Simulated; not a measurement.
**One shape, several levels: GeH2F− (SMILES [F][GeH2-])**

Aim: a comparison of 6 runs (B2PLYP/STO-3G, UPBE/STO-3G, UPBE0/STO-3G, r2SCAN0/STO-3G, MP2/STO-3G, UMP2/STO-3G) of GeH2F−. 

The calculation is run with an electronic-structure code.

5 further runs of the same task are left out: 5 that didn't finish.

### 1 The molecule

GeH2F− has 4 atoms, charge -1, and is taken as a singlet. As SMILES, `[F][GeH2-]`. The Ge2–F1 distance was set to 2.428 Å, away from the relaxed value.

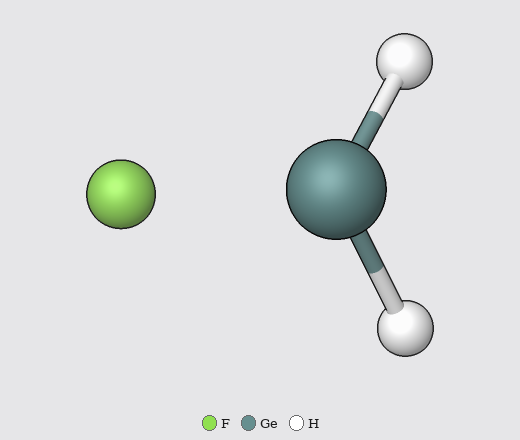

Viewed from a chosen angle; fluorine green, germanium teal, hydrogen white.

### 2 A single-point energy at B2PLYP/STO-3G (run 1)

The input, in.yaml:

```yaml
crystal:
  periodic: [false, false, false]
  atoms:
    - {symbol: F, position_ang: [-0.033344, -0.623742, 2.086450]}
    - {symbol: Ge, position_ang: [0.551710, -0.433670, -0.262640]}
    - {symbol: H, position_ang: [-1.254550, -0.490040, -0.992470]}
    - {symbol: H, position_ang: [0.619180, 1.509430, -0.361540]}
basis:
  gaussian:
    orbitals: STO-3G
total_charge: -1
hamiltonian:
  xc: {name: B2PLYP}
correlation:
  frozen_orbitals: {F: 1, Ge: 9, H: 0}
accuracy: high
```

Command:

```sh
$ dft run in.yaml --threads 1 --pin off --max-ram 2610MiB --events-out events.jsonl --progress --plain --runs-dir runs
```

Standard output:

```text
Warning: RAYON_NUM_THREADS=1 ignored (pool sized by the plan → 1); use --threads N
Functional definition: B2PLYP
  name "B2PLYP"
  parameter a = 0.53
  parameter c = 0.27
  exchange = (1 - a)*b88_x + a*exact_x
  correlation = (1 - c)*lyp_c + c*(mp2_os + mp2_ss)
332 factors; integrals over basis functions are off by at most 2.3e-8 eV
mean field evaluation 1: about -58553.1450 eV, gradient 1.1e1 eV
mean field evaluation 2: about -58553.1349 eV, gradient 1.1e1 eV
mean field evaluation 4: about -58553.9728 eV, gradient 8.2e-1 eV
mean field evaluation 8: about -58553.9773 eV, gradient 1.4e-2 eV
mean field evaluation 16: about -58553.9773 eV, gradient 1.7e-6 eV
mean field -58553.97734330 eV, -2151.8189780550 hartree, gradient 3.6e-8 eV, S^2 0.000000; 0 other end points of the search recorded, 0 dependent functions left out; unrestricted orbitals would lower it
10 core orbitals not correlated: weight in the atoms' cores, before any rotation towards them, 1.000 or more for the frozen orbitals, at most 0.000 for the correlated occupied ones
reference -58553.97735948 eV, -2151.8189786495 hartree; 12, 12 occupied and 3, 3 virtual orbitals, 332 factors
second order -3.35367136 eV of doubles, -0.00000000 eV of singles
Total energy: -58554.88285075 eV, -2151.8522548398 hartree
```

It took 1.6 s on 1 thread of Arm Neoverse V1, shared host; peak memory 0.095 GiB.

### 3 A single-point energy at UPBE/STO-3G (run 2)

The input, run.yaml:

```yaml
crystal:
  periodic: [false, false, false]
  atoms:
    - {symbol: F, position_ang: [-0.033344, -0.623742, 2.086450]}
    - {symbol: Ge, position_ang: [0.551710, -0.433670, -0.262640]}
    - {symbol: H, position_ang: [-1.254550, -0.490040, -0.992470]}
    - {symbol: H, position_ang: [0.619180, 1.509430, -0.361540]}
basis:
  gaussian: {orbitals: STO-3G}
total_charge: -1
magnetization: {spin_polarized: true}
hamiltonian: {xc: {name: PBE}}
accuracy: high
```

Command:

```sh
$ dft run run.yaml --threads 1 --pin off --max-ram 2610MiB --events-out events.jsonl --progress --plain --runs-dir runs
```

Standard output:

```text
Warning: RAYON_NUM_THREADS=1 ignored (pool sized by the plan → 1); use --threads N
Functional definition: PBE
  name "PBE"
  parameter kappa = 0.804
  parameter beta = 0.06672455060314922
  exchange = pbe_x(kappa = kappa, mu = beta*pi^2/3)
  correlation = pbe_c(beta = beta)
332 factors; integrals over basis functions are off by at most 2.3e-8 eV
mean field evaluation 1: about -58143.8520 eV, gradient 9.7e1 eV
mean field evaluation 2: about -58216.9780 eV, gradient 3.3e1 eV
mean field evaluation 4: about -58539.1328 eV, gradient 2.0e1 eV
mean field evaluation 8: about -58547.0959 eV, gradient 1.5e1 eV
mean field evaluation 16: about -58554.3600 eV, gradient 1.7e-3 eV
mean field evaluation 32: about -58500.2672 eV, gradient 4.1e1 eV
mean field evaluation 64: about -58524.7138 eV, gradient 4.2e1 eV
mean field -58554.35995584 eV, -2151.8330388063 hartree, gradient 2.3e-8 eV, S^2 0.000000; 3 other end points of the search recorded, 0 dependent functions left out
reference -58554.35995746 eV, -2151.8330388660 hartree; 22, 22 occupied and 3, 3 virtual orbitals, 332 factors
Total energy: -58554.35995746 eV, -2151.8330388660 hartree
```

It took 3.6 s on 1 thread of Arm Neoverse V1, shared host; peak memory 0.12 GiB.

Runs 3 to 5 aren't shown in full; the table further down has their settings and results.

### 4 A single-point energy at UMP2/STO-3G (run 6)

Changes to run.yaml since step 3:

```diff
@@ -10,4 +10,4 @@
 total_charge: -1
-magnetization: {spin_polarized: true}
-hamiltonian: {xc: {name: PBE}}
+magnetization: {spin_polarized: true, initial_magnetization: 0}
+correlation: {method: mp2, frozen_orbitals: {F: 1, Ge: 9, H: 0}}
 accuracy: high
```

Command:

```sh
$ dft run run.yaml --threads 1 --pin off --max-ram 2610MiB --events-out events.jsonl --progress --plain --runs-dir runs
```

Standard output:

```text
Warning: RAYON_NUM_THREADS=1 ignored (pool sized by the plan → 1); use --threads N
Functional definition: HF
  name "HF"
  exchange = exact_x
  correlation = 0
332 factors; integrals over basis functions are off by at most 2.3e-8 eV
mean field evaluation 1: about -58518.0968 eV, gradient 9.9e0 eV
mean field evaluation 2: about -58518.1246 eV, gradient 9.8e0 eV
mean field evaluation 4: about -58519.7334 eV, gradient 7.2e-1 eV
mean field evaluation 8: about -58519.7428 eV, gradient 8.6e-6 eV
mean field evaluation 16: about -58519.7428 eV, gradient 9.7e-5 eV
mean field evaluation 32: about -58520.5987 eV, gradient 4.4e-4 eV
mean field -58520.59872973 eV, -2150.5923366311 hartree, gradient 2.8e-8 eV, S^2 0.692694; 4 other end points of the search recorded, 0 dependent functions left out
10 core orbitals not correlated: weight in the atoms' cores, before any rotation towards them, 1.000 or more for the frozen orbitals, at most 0.000 for the correlated occupied ones
reference -58520.59872973 eV, -2150.5923366311 hartree; 12, 12 occupied and 3, 3 virtual orbitals, 332 factors
second order -1.12408975 eV of doubles, -0.00000000 eV of singles
Total energy: -58521.72281948 eV, -2150.6336461674 hartree
```

It took 0.46 s on 1 thread of Arm Neoverse V1, shared host.

### 5 The series

```
run           level  frozen core orbitals   energy (Eh)  wall time
  1   B2PLYP/STO-3G                    10  -2151.852255      1.6 s
  2     UPBE/STO-3G                     –  -2151.833039      3.6 s
  3    UPBE0/STO-3G                     –  -2152.008429      2.7 s
  4  r2SCAN0/STO-3G                     –  -2152.386566      2.8 s
  5      MP2/STO-3G                    10  -2150.640923     0.18 s
  6     UMP2/STO-3G                    10  -2150.633646     0.46 s
```

### 6 Summary of results

| quantity | value |
| --- | --- |
| run 6: total energy | -2150.63365 Eh |
| run 6: correlation energy (10 core orbitals frozen) | -41.3 mEh |
| run 6: ⟨S²⟩ of the reference determinant | 0.693 |

What this shows: Totals of different functionals can't be ranked against each other. In runs 1, 5 the log says that unrestricted orbitals would lower the reference, so the values rest on an unstable closed-shell determinant (other closed-shell runs at this shape may share the fault). In runs 1, 2, 3, 4, 5, 6 the basis is minimal, so the values are rough. Spin contamination of the reference: run 6 ⟨S²⟩ = 0.69. Where it is this large, the reference is a mixture of spin states, and values that rest on it are in doubt. All runs together took 11 s, the longest 3.6 s.
